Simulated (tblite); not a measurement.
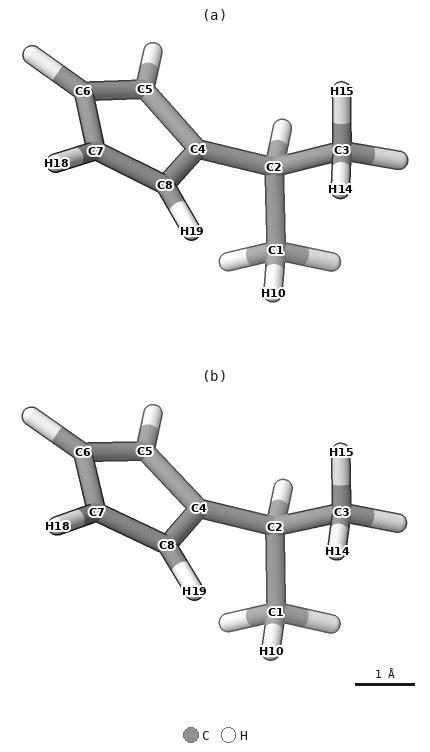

The structure of C8H11 (multiplicity 2) before (top) and after (bottom) a relaxation, at one scale.

A stick model, seen from a free direction.

Level of theory: tblite, GFN2-xTB geometry optimisation, gas phase. 

> What changed between the two?

The atom that moves furthest after the best rigid fit is an H atom (0.086 Å). Largest moves by element: H 0.086 Å, C 0.061 Å. Some distances before and after: C–C 1.448 → 1.420 Å, C–H 1.110 → 1.088 Å, C–C 1.513 → 1.534 Å, C–C 1.339 → 1.359 Å. Bond angles that change, for instance: C–C–C 105.7° → 108.1°, C–C–H 106.4° → 108.7°, C–C–C 124.2° → 126.2°. After 32 geometry steps the energy has fallen by 10.4 kJ/mol.

Cost: the GFN2-xTB geometry optimisation behind this (19 atoms in its input) needed 0.21 s on one thread of AMD EPYC 7R43, with a peak memory of 0.18 GiB. The host was shared with other jobs.
